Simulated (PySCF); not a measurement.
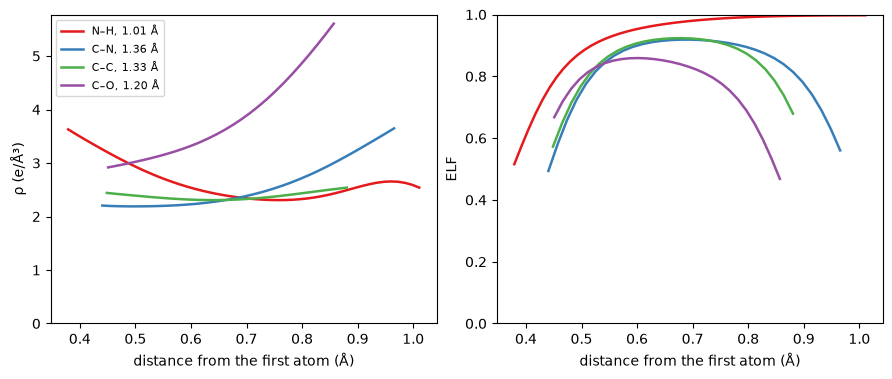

Figure. C4H7NO. Electron density and electron localisation function along straight lines between neighbouring atoms. The curves leave out the atomic cores.

Geometry: GFN2-xTB.

Level of theory: PySCF 2.14.0, PBE0/pcSseg-1, SCF density, gas phase, non-relativistic.

The calculation's input:

```
{"job": {"kind": "nmr", "xc": "PBE0", "basis": "pcSseg-1"}, "charge": 0, "multiplicity": 1}
C     -0.935103     1.363978     0.836010
C     -0.363369     0.344645     0.202965
C     -1.127472    -0.708576    -0.526315
N      1.035942     0.235709     0.210250
C      1.820013    -0.709590    -0.362384
O      1.472572    -1.663484    -1.007283
H     -0.360581     2.112093     1.355550
H     -2.001684     1.480504     0.852664
H     -0.910609    -1.689850    -0.109288
H     -0.832215    -0.732469    -1.573256
H     -2.193452    -0.512578    -0.455408
H      1.502838     0.974799     0.717588
H      2.888734    -0.494695    -0.158822
```

Launched as:

```sh
OMP_NUM_THREADS=1 python probes_run.py task.json out
```

Q: Compare the contacts.

A: N–H (1.01 Å): ρ at the midpoint is about 2.9 e/Å³; the ELF climbs to about 1 towards the hydrogen, as it does in any bond to H; an ordinary covalent bond to hydrogen.
C–N (1.36 Å): the density is about 2.3 e/Å³ at the midpoint; the ELF peaks at about 0.90 between the atoms: localised, covalent bonding.
C–C (1.33 Å): ρ at the midpoint is about 2.3 e/Å³; the ELF peaks at about 0.90 between the atoms; a short, multiple covalent bond.
C–O (1.20 Å): ρ at the midpoint is about 3.3 e/Å³; the ELF peaks at about 0.85 between the atoms (a multiple bond).

The PBE0/pcSseg-1 NMR shielding run behind this (13 atoms in its input) took 12 s (wall time) on one thread of Intel Xeon 6975P-C, with a peak memory of 0.65 GiB. The host was shared with other jobs, which can slow a run.
